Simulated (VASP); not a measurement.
# How PAW data sets and smearing change a VASP run on SrTiO3 (Tausonite)

A convergence test on SrTiO3 (Tausonite): the PAW data sets and smearing. The series runs use LDA. The PAW data sets tried: minimal 64: Sr_sv Ti O; recommended 64: Sr_sv Ti_sv O; recommended 54: Sr_sv Ti_sv O; materialsproject 64: Sr_sv Ti_pv O; gw 64: Sr_sv_GW Ti_sv_GW O_GW; hard 64: Sr_sv Ti_sv O_h; soft 64: Sr_sv Ti_sv O_s. The smearing tried: ISMEAR = -1, SIGMA = 0.01; ISMEAR = -1, SIGMA = 0.05; ISMEAR = -1, SIGMA = 0.1; ISMEAR = -1, SIGMA = 0.2; ISMEAR = -1, SIGMA = 0.5; ISMEAR = 1, SIGMA = 0.01; ISMEAR = 1, SIGMA = 0.05; ISMEAR = 1, SIGMA = 0.1; ISMEAR = 1, SIGMA = 0.2; ISMEAR = 1, SIGMA = 0.5; ISMEAR = -5. The start is a cell from a database of measured crystal structures.

Main program and level: VASP 6.6.1; LDA; plane waves and PAW (Sr_sv, Ti, O), in the first sound run; inputs show where later runs differ.

## 1. The starting structure

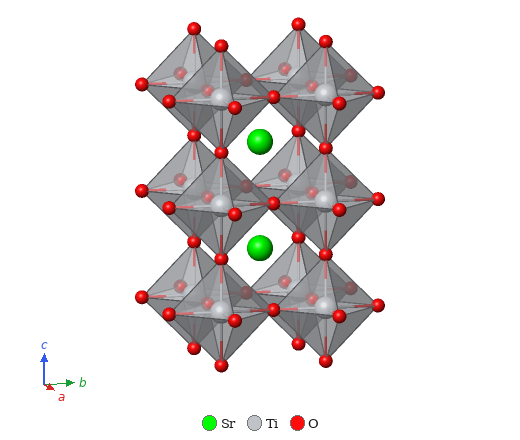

The cell as given, slightly off an axis (strontium green, titanium light grey, oxygen red). 1×1×2 cells are drawn. Some periodic images of atoms are drawn too.

## 2. PAW data sets: minimal 64: Sr sv Ti O

Data sets differ in which electrons are valence and how hard the partial waves are. LDA, the lowest rung, knows the local density alone.

Input file INCAR:

```
SYSTEM = SrTiO3
PREC = Accurate
ENCUT = 520
EDIFF = 1E-06
NELM = 100
ISMEAR = -1
SIGMA = 0.05
LREAL = .FALSE.
ALGO = Normal
GGA = CA
NBANDS = 22
LASPH = .TRUE.
LORBIT = 11
LWAVE = .FALSE.
LCHARG = .FALSE.
KPAR = 4
ISIF = 2
```

Input file POSCAR:

```
SrTiO3
1.0
    3.9052800000      0.0000000000      0.0000000000
    0.0000000000      3.9052800000      0.0000000000
    0.0000000000      0.0000000000      3.9052800000
Sr Ti O
1 1 3
Direct
    0.5000000000      0.5000000000      0.5000000000
    0.0000000000      0.0000000000      0.0000000000
    0.5000000000      0.0000000000      0.0000000000
    0.0000000000      0.5000000000      0.0000000000
    0.0000000000      0.0000000000      0.5000000000
```

Input file KPOINTS:

```
Automatic mesh
0
Gamma
6 6 6
0 0 0
```

Potentials, in the order of the species: Sr_sv, Ti and O (PBE family, release 64).

On the command line:

```bash
mpirun -np 4 vasp_std
```

What it wrote:

```text
[banner, memory and clock lines left out]
running    4 mpi-ranks, on    1 nodes
 distrk:  each k-point on    1 cores,    4 groups
 distr:  one band on    1 cores,    1 groups

 POSCAR found type information on POSCAR SrTiO
 POSCAR found :  3 types and       5 ions
|                                                                             |
|               ----> ADVICE to this user running VASP <----                  |
|                                                                             |
|     You enforced a specific xc type in the INCAR file but a different       |
|     [... a line on the potential file left out ...]
|     I HOPE YOU KNOW WHAT YOU ARE DOING!                                     |
|                                                                             |

 LDA part: xc-table for (Slater(with rela. corr.)+CA(PZ))
 , standard interpolation
 POSCAR, INCAR and KPOINTS ok, starting setup
 FFT: planning ... GRIDC
 FFT: planning ... GRID_SOFT
 FFT: planning ... GRID
 WAVECAR not read
 entering main loop
       N       E                     dE             d eps       ncg     rms          rms(c)
DAV:   1     0.277953508514E+03    0.27795E+03   -0.15553E+04   896   0.144E+03
DAV:   2    -0.262900680961E+02   -0.30424E+03   -0.28549E+03  1182   0.340E+02
DAV:   3    -0.526638543797E+02   -0.26374E+02   -0.25759E+02  1258   0.113E+02
DAV:   4    -0.537309285735E+02   -0.10671E+01   -0.10651E+01  1338   0.176E+01
DAV:   5    -0.537483879395E+02   -0.17459E-01   -0.17451E-01  1170   0.217E+00    0.347E+01
DAV:   6    -0.442050846616E+02    0.95433E+01   -0.48609E+01  1136   0.445E+01    0.162E+01
DAV:   7    -0.441876777042E+02    0.17407E-01   -0.76718E+00  1190   0.194E+01    0.140E+01
DAV:   8    -0.439500360355E+02    0.23764E+00   -0.12077E+00  1164   0.113E+01    0.210E+00
DAV:   9    -0.439172420055E+02    0.32794E-01   -0.17223E-01  1176   0.385E+00    0.554E-01
DAV:  10    -0.439136587640E+02    0.35832E-02   -0.38943E-02  1276   0.136E+00    0.631E-01
DAV:  11    -0.439115942192E+02    0.20645E-02   -0.10934E-02  1058   0.126E+00    0.229E-01
DAV:  12    -0.439111633890E+02    0.43083E-03   -0.29334E-03  1090   0.422E-01    0.573E-02
DAV:  13    -0.439111349998E+02    0.28389E-04   -0.18708E-04  1174   0.103E-01    0.241E-02
DAV:  14    -0.439111366835E+02   -0.16837E-05   -0.12788E-05  1170   0.272E-02    0.191E-02
DAV:  15    -0.439111362580E+02    0.42554E-06   -0.43355E-06  1140   0.262E-02
   1 F= -.43911136E+02 E0= -.43911136E+02  d E =-.832567E-08
```

The job ended after 5.4 s (4 MPI ranks of Intel Xeon 6975P-C (Granite Rapids), shared host; peak memory 0.62 GiB; 18 s of CPU time).

Lines that name or quote the potential files are left out of all logs, and their timing lines are given in words.

OUTCAR, selected parts (step 2):

```text
ion  position               nearest neighbor table
   1  0.500  0.500  0.500-   3 2.76   4 2.76   5 2.76   3 2.76   4 2.76   3 2.76   5 2.76   3 2.76
                             4 2.76   5 2.76   4 2.76   5 2.76   2 3.38   2 3.38   2 3.38   2 3.38
   2  0.000  0.000  0.000-   3 1.95   4 1.95   5 1.95   5 1.95   4 1.95   3 1.95   1 3.38   1 3.38
                             1 3.38   1 3.38   1 3.38   1 3.38   1 3.38   1 3.38
   3  0.500  0.000  0.000-   2 1.95   2 1.95   1 2.76   1 2.76   1 2.76   1 2.76
   4  0.000  0.500  0.000-   2 1.95   2 1.95   1 2.76   1 2.76   1 2.76   1 2.76
   5  0.000  0.000  0.500-   2 1.95   2 1.95   1 2.76   1 2.76   1 2.76   1 2.76

  LATTYP: Found a simple cubic cell.
 ALAT       =     3.9052800000

 Subroutine GETGRP returns: Found 48 space group operations
 (whereof 48 operations were pure point group operations)

The static configuration has the point symmetry O_h .

 Found     20 irreducible k-points:

   k-points           NKPTS =     20   k-points in BZ     NKDIM =     20   number of bands    NBANDS=     22

   dimension x,y,z NGX =    30 NGY =   30 NGZ =   30
   dimension x,y,z NGXF=    60 NGYF=   60 NGZF=   60

   ENCUT  =  520.0 eV  38.22 Ry    6.18 a.u.   7.26  7.26  7.26*2*pi/ulx,y,z

   NELECT =      32.0000    total number of electrons

 k-points in reciprocal lattice and weights: Automatic mesh
   0.00000000  0.00000000  0.00000000       0.005
   0.16666667  0.00000000  0.00000000       0.028
   0.33333333  0.00000000  0.00000000       0.028
   0.50000000  0.00000000  0.00000000       0.014
   0.16666667  0.16666667  0.00000000       0.056
   0.33333333  0.16666667  0.00000000       0.111
   0.50000000  0.16666667  0.00000000       0.056
   0.33333333  0.33333333  0.00000000       0.056
   0.50000000  0.33333333  0.00000000       0.056
[...]
0.50000000  0.50000000  0.33333333       0.028
   0.50000000  0.50000000  0.50000000       0.005

 average (electrostatic) potential at core
       1 -35.8589       2 -26.5296       3 -70.9938       4 -70.9938       5 -70.9938

 E-fermi :   3.0896

 k-point     1 :       0.0000    0.0000    0.0000
  band No.  band energies     occupation
    ...
     12       1.0905      2.00000
     13       1.0905      2.00000
     14       1.9482      2.00000
     15       1.9482      2.00000
     16       1.9482      2.00000
     17       3.9069      0.00000
     18       3.9069      0.00000
     19       3.9069      0.00000
     20       6.4196      0.00000
     21       6.4196      0.00000
    ...

 k-point     2 :       0.1667    0.0000    0.0000
  band No.  band energies     occupation
    ...
     12       0.7243      2.00000
     13       0.8452      2.00000
     14       1.1690      2.00000
     15       1.7881      2.00000
     16       1.7881      2.00000
     17       3.9479      0.00000
     18       4.5122      0.00000
     19       4.5122      0.00000
     20       6.4276      0.00000
     21       7.1608      0.00000
    ...

 k-point     3 :       0.3333    0.0000    0.0000
  band No.  band energies     occupation
    ...
     12       0.1221      2.00000
     13       0.1272      2.00000
     14       0.4210      2.00000
     15       1.6177      2.00000
     16       1.6177      2.00000
     17       4.0330      0.00000
     18       5.4602      0.00000
     19       5.4602      0.00000
     20       6.4362      0.00000
     21       8.2072      0.00000
    ...

  Total       -1.5877501     -1.5877501     -1.5877501      0.0000000      0.0000000     -0.0000000
  in kB      -42.7106509    -42.7106509    -42.7106509      0.0000000      0.0000000     -0.0000000
  external PRESSURE =     -42.7106509 kB  Pullay stress =       0.0000000 kB

  energy-cutoff  :      520.00
  volume of cell :       59.56
      direct lattice vectors                 reciprocal lattice vectors
     3.905280000  0.000000000  0.000000000     0.256063586  0.000000000  0.000000000
     0.000000000  3.905280000  0.000000000     0.000000000  0.256063586  0.000000000
     0.000000000  0.000000000  3.905280000     0.000000000  0.000000000  0.256063586

 POSITION                                       TOTAL-FORCE (eV/Angst)
 -----------------------------------------------------------------------------------
      1.95264      1.95264      1.95264         0.000000      0.000000      0.000000
      0.00000      0.00000      0.00000         0.000000      0.000000      0.000000
      1.95264      0.00000      0.00000         0.000000      0.000000      0.000000
      0.00000      1.95264      0.00000         0.000000      0.000000      0.000000
      0.00000      0.00000      1.95264         0.000000      0.000000      0.000000
 -----------------------------------------------------------------------------------
    total drift:                                0.000000     -0.000000      0.000000

  FREE ENERGIE OF THE ION-ELECTRON SYSTEM (eV)
  ---------------------------------------------------
  free  energy   TOTEN  =       -43.9111362580 eV

  energy  without entropy=      -43.9111362496  energy(sigma->0) =      -43.91113625

 total charge
# of ion       s       p       d       tot
------------------------------------------
    1        1.995   5.731   0.207   7.934
    2        0.589   1.143   2.732   4.464
    3        1.553   3.453   0.000   5.005
    4        1.553   3.453   0.000   5.005
    5        1.553   3.453   0.000   5.005
--------------------------------------------------
tot          7.242  17.233   2.940  27.415

[... 3 further parts left out ...]
```

This run has no spin polarisation, although Ti can carry a moment. The gap is read on the k-mesh alone, so it is an upper bound where the band edges lie off the mesh. The PAW data sets were made with PBE, though LDA sets exist; this is a small mismatch. The data set Ti keeps the semicore shell frozen, which is cheaper and a little less accurate.

This step gave:

- SCF cycles: 15
- electrons: 32
- bands: 22
- irreducible k-points: 20
- symmetry operations: 48
- free energy (TOTEN): -43.91 eV
- Fermi energy: 3.090 eV
- pressure: -4.271 GPa
- metallic: no
- valence top at k: 0.5, 0.5, 0.5
- conduction bottom at k: 0, 0, 0
- least direct gap at k: 0, 0, 0
- gap on the k-mesh: 1.652 eV
- least direct gap on the k-mesh: 1.959 eV

The series starts at -8.7822 eV an atom and -4.27 GPa, after 15 cycles in 5.4 s.

## 3. PAW data sets: recommended 64: Sr sv Ti sv O

This step: LDA; plane waves and PAW (Sr_sv, Ti_sv, O) (VASP 6.6.1).

Edit INCAR of step 2 so:

```diff
@@ -10,3 +10,3 @@
 GGA = CA
-NBANDS = 22
+NBANDS = 26
 LASPH = .TRUE.
```

POSCAR is that of step 2.

KPOINTS is that of step 2.

The projector-augmented-wave data sets are Sr_sv, Ti_sv and O (PBE family, release 64).

On the command line:

```bash
mpirun -np 4 vasp_std
```

What it wrote:

```text
[banner, memory and clock lines left out]
running    4 mpi-ranks, on    1 nodes
[...]
[... a notice as in an earlier step ...]

 LDA part: xc-table for (Slater(with rela. corr.)+CA(PZ))
 , standard interpolation
 POSCAR, INCAR and KPOINTS ok, starting setup
[...]
entering main loop
       N       E                     dE             d eps       ncg     rms          rms(c)
DAV:   1     0.418941578923E+03    0.41894E+03   -0.21099E+04  1040   0.166E+03
DAV:   2    -0.129351832510E+02   -0.43188E+03   -0.41735E+03  1234   0.447E+02
DAV:   3    -0.519655834071E+02   -0.39030E+02   -0.38873E+02  1208   0.137E+02
DAV:   4    -0.539916574242E+02   -0.20261E+01   -0.20232E+01  1766   0.278E+01
[...]
DAV:  15    -0.442880745801E+02    0.85838E-05   -0.82987E-05  1440   0.782E-02    0.193E-02
DAV:  16    -0.442880725249E+02    0.20553E-05   -0.98835E-06  1234   0.377E-02    0.350E-03
DAV:  17    -0.442880725044E+02    0.20465E-07   -0.52356E-07   850   0.759E-03
   1 F= -.44288073E+02 E0= -.44288073E+02  d E =-.342367E-08
```

Elapsed: 6 s, on 4 MPI ranks; peak memory 0.62 GiB; 21 s of CPU time.

From OUTCAR (step 3):

```text
  Total       -2.3374477     -2.3374477     -2.3374477      0.0000000      0.0000000      0.0000000
  in kB      -62.8775997    -62.8775997    -62.8775997      0.0000000      0.0000000      0.0000000
  external PRESSURE =     -62.8775997 kB  Pullay stress =       0.0000000 kB

  FREE ENERGIE OF THE ION-ELECTRON SYSTEM (eV)
  ---------------------------------------------------
  free  energy   TOTEN  =       -44.2880725044 eV

  energy  without entropy=      -44.2880725010  energy(sigma->0) =      -44.28807250

[... 2 parts as in an earlier step ...]

[... 2 further parts left out ...]
[key lines of the parts left out:]
E-fermi :   4.6676
```

With 40 valence electrons the pressure is -6.29 GPa, -2.02 GPa from the first of the series, after 17 cycles in 6 s.

## 4. PAW data sets: recommended 54: Sr sv Ti sv O

INCAR is that of step 3.

POSCAR is that of step 3.

KPOINTS is that of step 3.

Potentials, in the order of the species: Sr_sv, Ti_sv and O (PBE family, release 54).

On the command line:

```bash
mpirun -np 4 vasp_std
```

What it wrote:

```text
[... set-up lines as in an earlier step ...]
 entering main loop
       N       E                     dE             d eps       ncg     rms          rms(c)
[... 17 cycles as in an earlier step ...]
   1 F= -.44288073E+02 E0= -.44288073E+02  d E =-.342367E-08
```

Run time: 6.2 s. Hardware: 4 MPI ranks; peak memory 0.64 GiB; 22 s of CPU time.

Parts of OUTCAR (step 4):

```text
[... 6 parts as in an earlier step ...]

[... 1 further part left out ...]
[key lines of the parts left out:]
E-fermi :   4.6676
```

With 40 valence electrons the pressure is -6.29 GPa, -2.02 GPa from the first of the series, after 17 cycles in 6.2 s.

## 5. PAW data sets: materialsproject 64: Sr sv Ti pv O

This step: LDA; plane waves and PAW (Sr_sv, Ti_pv, O) (VASP 6.6.1).

Edit INCAR of step 4 so:

```diff
@@ -10,3 +10,3 @@
 GGA = CA
-NBANDS = 26
+NBANDS = 25
 LASPH = .TRUE.
```

POSCAR is that of step 4.

KPOINTS is that of step 4.

PAW data sets: Sr_sv, Ti_pv and O (PBE family, release 64).

On the command line:

```bash
mpirun -np 4 vasp_std
```

What it wrote:

```text
[... set-up lines as in an earlier step ...]
 entering main loop
       N       E                     dE             d eps       ncg     rms          rms(c)
DAV:   1     0.390149880902E+03    0.39015E+03   -0.19921E+04  1000   0.158E+03
DAV:   2    -0.168581505327E+02   -0.40701E+03   -0.39491E+03  1211   0.435E+02
DAV:   3    -0.527309676909E+02   -0.35873E+02   -0.34841E+02  1300   0.130E+02
DAV:   4    -0.540024276656E+02   -0.12715E+01   -0.12688E+01  1527   0.214E+01
[...]
DAV:  14    -0.441932111019E+02    0.27712E-04   -0.28205E-04  1283   0.119E-01    0.296E-02
DAV:  15    -0.441932090756E+02    0.20263E-05   -0.17323E-05  1475   0.403E-02    0.783E-03
DAV:  16    -0.441932083897E+02    0.68586E-06   -0.29224E-06   971   0.118E-02
   1 F= -.44193208E+02 E0= -.44193208E+02  d E =-.396253E-08
```

It took 6.2 s on 4 MPI ranks; peak memory 0.62 GiB; 22 s of CPU time.

OUTCAR, selected parts (step 5):

```text
  Total       -2.1832391     -2.1832391     -2.1832391      0.0000000      0.0000000     -0.0000000
  in kB      -58.7293725    -58.7293725    -58.7293725      0.0000000      0.0000000     -0.0000000
  external PRESSURE =     -58.7293725 kB  Pullay stress =       0.0000000 kB

  FREE ENERGIE OF THE ION-ELECTRON SYSTEM (eV)
  ---------------------------------------------------
  free  energy   TOTEN  =       -44.1932083897 eV

  energy  without entropy=      -44.1932083858  energy(sigma->0) =      -44.19320839

[... 2 parts as in an earlier step ...]

[... 2 further parts left out ...]
[key lines of the parts left out:]
E-fermi :   3.9556
```

With 38 valence electrons the pressure is -5.87 GPa, -1.60 GPa from the first of the series, after 16 cycles in 6.2 s.

## 6. PAW data sets: GW 64: Sr sv GW Ti sv GW O GW

This step: LDA; plane waves and PAW (Sr_sv_GW, Ti_sv_GW, O_GW) (VASP 6.6.1).

Edit INCAR of step 5 so:

```diff
@@ -2,3 +2,3 @@
 PREC = Accurate
-ENCUT = 520
+ENCUT = 540
 EDIFF = 1E-06
@@ -10,3 +10,3 @@
 GGA = CA
-NBANDS = 25
+NBANDS = 26
 LASPH = .TRUE.
```

POSCAR is that of step 5.

KPOINTS is that of step 5.

PAW data sets: Sr_sv_GW, Ti_sv_GW and O_GW (PBE family, release 64).

On the command line:

```bash
mpirun -np 4 vasp_std
```

What it wrote:

```text
[... set-up lines as in an earlier step ...]
 entering main loop
       N       E                     dE             d eps       ncg     rms          rms(c)
DAV:   1     0.545999886437E+03    0.54600E+03   -0.21344E+04  1208   0.171E+03
DAV:   2    -0.408103147376E+01   -0.55008E+03   -0.52470E+03  1700   0.794E+02
DAV:   3    -0.629574021716E+02   -0.58876E+02   -0.57396E+02  1720   0.261E+02
DAV:   4    -0.653720211055E+02   -0.24146E+01   -0.24097E+01  1912   0.517E+01
[...]
DAV:  14    -0.514407063830E+02    0.37444E-04   -0.35454E-04  1936   0.321E-01    0.366E-02
DAV:  15    -0.514406989331E+02    0.74499E-05   -0.28706E-05  1808   0.894E-02    0.524E-02
DAV:  16    -0.514406989699E+02   -0.36798E-07   -0.31412E-06  1256   0.193E-02
   1 F= -.51440699E+02 E0= -.51440699E+02  d E =-.269781E-08
```

It took 8 s on 4 MPI ranks; peak memory 0.7 GiB; 28 s of CPU time.

OUTCAR, selected parts (step 6):

```text
  Total       -2.7373369     -2.7373369     -2.7373369      0.0000000      0.0000000     -0.0000000
  in kB      -73.6346618    -73.6346618    -73.6346618      0.0000000      0.0000000     -0.0000000
  external PRESSURE =     -73.6346618 kB  Pullay stress =       0.0000000 kB

  FREE ENERGIE OF THE ION-ELECTRON SYSTEM (eV)
  ---------------------------------------------------
  free  energy   TOTEN  =       -51.4406989699 eV

  energy  without entropy=      -51.4406989672  energy(sigma->0) =      -51.44069897

[... 2 parts as in an earlier step ...]

[... 2 further parts left out ...]
[key lines of the parts left out:]
E-fermi :   5.5361
```

With 40 valence electrons the pressure is -7.36 GPa, -3.09 GPa from the first of the series, after 16 cycles in 8 s.

## 7. PAW data sets: hard 64: Sr sv Ti sv O h

This step: LDA; plane waves and PAW (Sr_sv, Ti_sv, O_h) (VASP 6.6.1).

Edit INCAR of step 6 so:

```diff
@@ -2,3 +2,3 @@
 PREC = Accurate
-ENCUT = 540
+ENCUT = 1000
 EDIFF = 1E-06
```

POSCAR is that of step 6.

KPOINTS is that of step 6.

The projector-augmented-wave data sets are Sr_sv, Ti_sv and O_h (PBE family, release 64).

On the command line:

```bash
mpirun -np 4 vasp_std
```

What it wrote:

```text
[... set-up lines as in an earlier step ...]
 entering main loop
       N       E                     dE             d eps       ncg     rms          rms(c)
DAV:   1     0.601887558477E+03    0.60189E+03   -0.30708E+04  1040   0.273E+03
DAV:   2     0.591289388215E+02   -0.54276E+03   -0.52611E+03  1098   0.596E+02
DAV:   3    -0.472523761301E+02   -0.10638E+03   -0.10084E+03  1502   0.203E+02
DAV:   4    -0.538085589325E+02   -0.65562E+01   -0.65379E+01  1458   0.502E+01
[...]
DAV:  14    -0.443164280551E+02    0.79996E-04   -0.40197E-04  1262   0.277E-01    0.305E-02
DAV:  15    -0.443164248570E+02    0.31982E-05   -0.43877E-05  1346   0.561E-02    0.107E-02
DAV:  16    -0.443164243356E+02    0.52141E-06   -0.39813E-06  1182   0.252E-02
   1 F= -.44316424E+02 E0= -.44316424E+02  d E =-.330001E-08
```

Wall time 16 s (4 MPI ranks); peak memory 0.95 GiB.

Parts of OUTCAR (step 7):

```text
  Total       -2.2746831     -2.2746831     -2.2746831     -0.0000000      0.0000000      0.0000000
  in kB      -61.1892256    -61.1892256    -61.1892256     -0.0000000      0.0000000      0.0000000
  external PRESSURE =     -61.1892256 kB  Pullay stress =       0.0000000 kB

 POSITION                                       TOTAL-FORCE (eV/Angst)
 -----------------------------------------------------------------------------------
      1.95264      1.95264      1.95264         0.000000      0.000000      0.000000
      0.00000      0.00000      0.00000         0.000000      0.000000      0.000000
      1.95264      0.00000      0.00000         0.000000      0.000000      0.000000
      0.00000      1.95264      0.00000         0.000000      0.000000      0.000000
      0.00000      0.00000      1.95264         0.000000      0.000000      0.000000
 -----------------------------------------------------------------------------------
    total drift:                                0.000000      0.000000     -0.000000

  FREE ENERGIE OF THE ION-ELECTRON SYSTEM (eV)
  ---------------------------------------------------
  free  energy   TOTEN  =       -44.3164243356 eV

  energy  without entropy=      -44.3164243323  energy(sigma->0) =      -44.31642433

[... 1 part as in an earlier step ...]

[... 2 further parts left out ...]
[key lines of the parts left out:]
E-fermi :   5.0551
```

With 40 valence electrons the pressure is -6.12 GPa, -1.85 GPa from the first of the series, after 16 cycles in 16 s.

[end of part 1 of 3]

[Lines on the potential files, build, host, timing and source positions are cut from VASP's logs without a mark.]

[Logs are printed without paths, hosts, clocks, repeated set-up lines and the standing remarks that a program may print on its own settings, such as how far it seeks lower states.]

[Hosts, paths, dates, database ids (printed as entryN), source tags and the programs' standing remarks are cut or masked in the printed files.]

[A measured line is paired with the nearest computed mode of its activity, which favours agreement.]

[In band tables of VASP the shares of atoms and orbitals are scaled to a sum of 1 inside the atoms' spheres.]
